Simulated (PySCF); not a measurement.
## Electronic structure of C$_{4}$H$_{7}$GeNO$_{2}$ (SMILES N#CC[C@H]1C[O][GeH2][O]1) in real space

```xyz
15

N    -3.1615    0.2422    1.3046
C    -2.3423    0.4210    0.5287
C    -1.3122    0.6306   -0.4556
C    -0.3745   -0.5856   -0.5305
C     0.7771   -0.3130   -1.5190
O     1.8048    0.3692   -0.8334
Ge    1.7576   -0.0249    0.9033
O     0.1971   -0.8528    0.7268
H    -0.7221    1.5090   -0.1702
H    -1.7799    0.8022   -1.4286
H    -0.9412   -1.4728   -0.8339
H     0.4531    0.3108   -2.3553
H     1.1549   -1.2642   -1.9069
H     2.7759   -1.0273    1.3642
H     1.7089    1.2635    1.6780
```

Geometry: GFN2-xTB.

Method: PySCF 2.14.0, CAM-B3LYP/def2-SVPD, SCF density, gas phase.

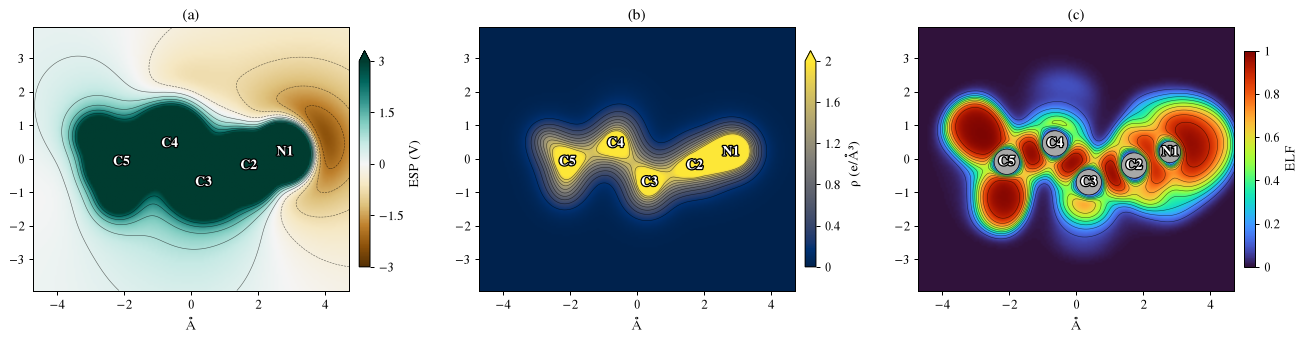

Figure 1. (a) electrostatic potential; (b) total electron density; (c) electron localisation function on the plane of atoms C2, C3 and C4. Grey discs cover the atomic cores in the ELF map.

Question: Read the bonding off the picture.

Answer: The plane passes through N and C nuclei. C–N (1.14 Å): the density is about 3.6 e/Å³ at the midpoint; the ELF peaks at about 0.85 between the atoms: a multiple bond. C–C (1.44 Å): ρ at the midpoint is about 1.9 e/Å³; the ELF peaks at about 0.95 between the atoms, as expected for a covalent bond. C–C (1.54 Å): ρ is about 1.7 e/Å³ halfway; the ELF peaks at about 0.95 between the atoms: a shared electron pair. The ELF also peaks beside N1, away from the bonds: lone-pair regions. In this plane, outside the dense part of the molecule, the potential is most negative (−2.4 V) near N1.

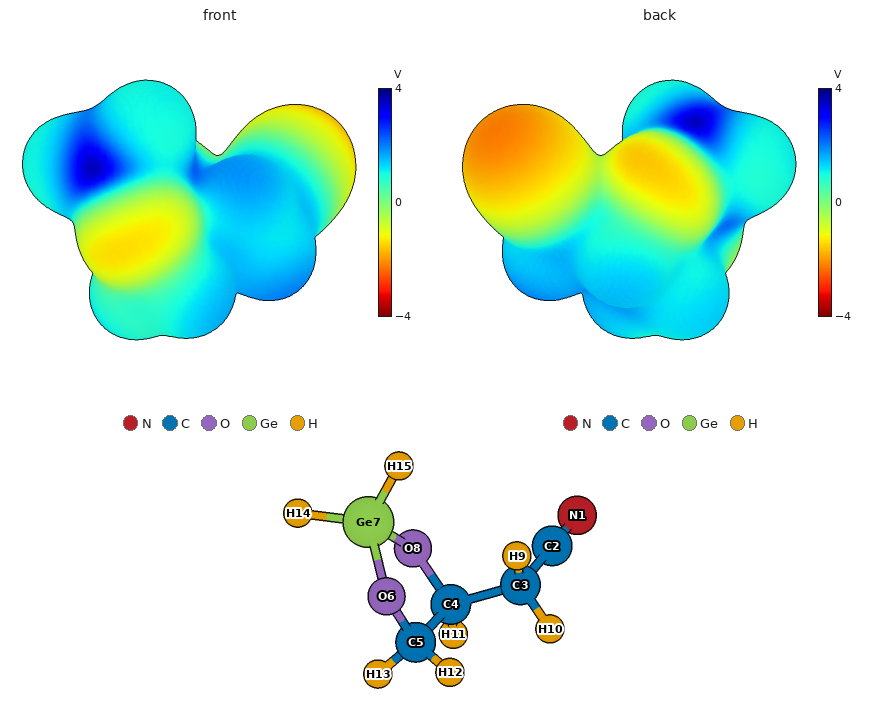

Figure 2. The electrostatic potential painted on the density surface at 0.004 e/bohr³, seen from the front and from behind; the colour scale runs from red (negative) to blue (positive). The bare structure is drawn below in the same view.

Question: Where is the surface potential most negative and most positive?

Answer: The most negative region (about −2.2 V) lies over N1, the most positive (about +3.4 V) over Ge7. N1 is a likely acceptor of a hydrogen bond.

Question: How polar is the molecule by this calculation?

Answer: Its dipole moment is 4.09 D.

The TDDFT CAM-B3LYP/def2-SVPD run behind this (15 atoms in its input) took 2.6 min of wall time on one thread of Arm Neoverse N1, with a peak memory of 1.1 GiB. The host was shared, so the time is rough.
